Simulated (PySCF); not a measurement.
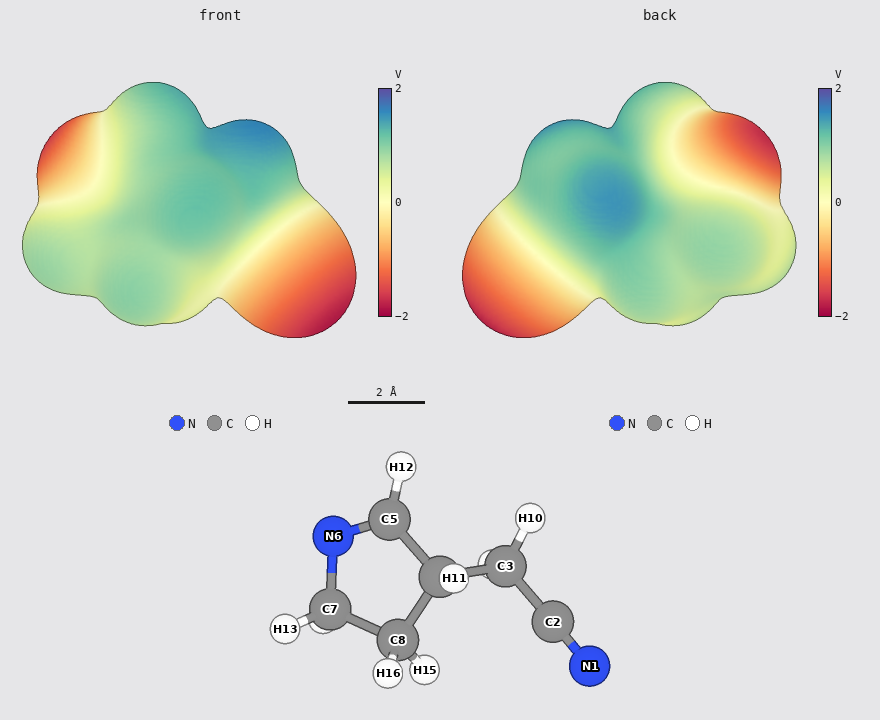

*C$_{6}$H$_{8}$N$_{2}$ (SMILES N#CC[C@H]1C=NCC1). The electrostatic potential painted on the density surface at 0.002 e/bohr³, seen from the front and from behind; the colour scale runs from red (negative) to blue (positive). The bare structure is drawn below in the same view.*

Geometry: GFN2-xTB.

The calculation used PBE0/def2-SVPD, SCF density, gas phase in PySCF.

```json
{"atom": "N", "x (Å)": "-3.0801", "y (Å)": "0.8631", "z (Å)": "-1.4056"}
{"atom": "C", "x (Å)": "-2.4180", "y (Å)": "0.3435", "z (Å)": "-0.6324"}
{"atom": "C", "x (Å)": "-1.5590", "y (Å)": "-0.2873", "z (Å)": "0.3364"}
{"atom": "C", "x (Å)": "-0.2182", "y (Å)": "0.4617", "z (Å)": "0.4329"}
{"atom": "C", "x (Å)": "0.6925", "y (Å)": "-0.2159", "z (Å)": "1.4302"}
{"atom": "N", "x (Å)": "1.7671", "y (Å)": "-0.6820", "z (Å)": "0.9793"}
{"atom": "C", "x (Å)": "1.8752", "y (Å)": "-0.4268", "z (Å)": "-0.4339"}
{"atom": "C", "x (Å)": "0.6231", "y (Å)": "0.3845", "z (Å)": "-0.8533"}
{"atom": "H", "x (Å)": "-1.3881", "y (Å)": "-1.3254", "z (Å)": "0.0358"}
{"atom": "H", "x (Å)": "-2.0647", "y (Å)": "-0.2836", "z (Å)": "1.3065"}
{"atom": "H", "x (Å)": "-0.4158", "y (Å)": "1.4948", "z (Å)": "0.7354"}
{"atom": "H", "x (Å)": "0.4361", "y (Å)": "-0.3138", "z (Å)": "2.4732"}
{"atom": "H", "x (Å)": "2.8058", "y (Å)": "0.1150", "z (Å)": "-0.6136"}
{"atom": "H", "x (Å)": "1.9515", "y (Å)": "-1.3888", "z (Å)": "-0.9468"}
{"atom": "H", "x (Å)": "0.0805", "y (Å)": "-0.1082", "z (Å)": "-1.6585"}
{"atom": "H", "x (Å)": "0.9044", "y (Å)": "1.3781", "z (Å)": "-1.1969"}
```

Question: Describe the electrostatic potential map.

Answer: The most negative region (about −1.8 V, or −42 kcal/mol for a unit charge) lies over N1, the most positive (about +1.6 V, or +37 kcal/mol for a unit charge) over H10. N1 is a likely acceptor of a hydrogen bond.

Question: What dipole moment does the calculation give?

Answer: Its dipole moment is 2.08 D.

Run time: the TDDFT PBE0/def2-SVPD run behind this (16 atoms in its input) took 1.9 min of wall time on one thread (processor not recorded).
